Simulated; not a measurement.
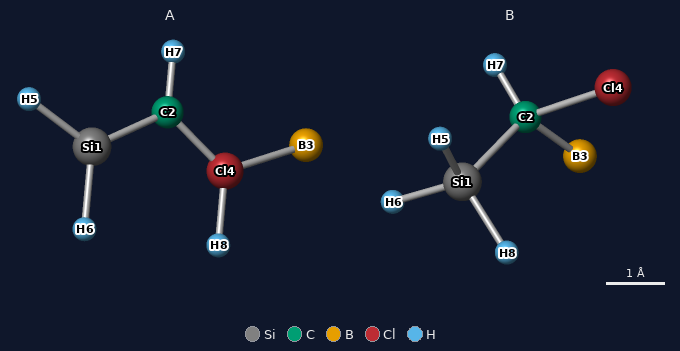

Two geometries of CH4BClSi, drawn at one scale. One is the start of a relaxation, the other its converged end. Style: ball-and-stick. Shown at a tilt.

All numbers below come from RKS PBE-D4/def2-SVP. Set-up: force threshold 0.03 eV/Å; at most 250 steps.

> Which geometry has the lower energy?

Structure B is the relaxed one. It is one of the separated reactants of a reaction. The atom that moves furthest after the best rigid fit is Cl4 (1.93 Å). By element the largest moves are Cl 1.93 Å, H 1.55 Å, B 1.17 Å, Si 0.85 Å, C 0.52 Å. Near-neighbour distances that change, for instance: Cl4–H8 1.330 → 3.462 Å, Si1–H8 3.000 → 1.498 Å, Si1–B3 4.401 → 2.989 Å, C2–B3 2.858 → 1.568 Å. New bonds form, among them: C2–B3 (2.86 → 1.57 Å), Si1–H8 (3.00 → 1.50 Å). Bonds break, among them: B3–Cl4 (1.76 → 2.36 Å), Cl4–H8 (1.33 → 3.46 Å). Among the angles between lasting bonds that change: C2–Si1–H5 124.9° → 108.8°, C2–Si1–H6 121.5° → 107.2°, Cl4–C2–H7 122.5° → 109.3°. The energy falls by 10.003 eV in 27 accepted moves (28 points after the start). Largest force component: 12 eV/Å at the start, 0.018 eV/Å at the end. The line search rejected the trial step at point 21 of the run.

Run time: a run of the calculation behind this (8 atoms in its input) took 53 s (wall time) on 2 threads of Intel Xeon Platinum 8259CL. Launch command: `dft run in.yaml --threads 2 --pin off --events-out ev --progress --plain --max-ram 4352MiB`. The host was shared, so the time is rough. The program was a development build.
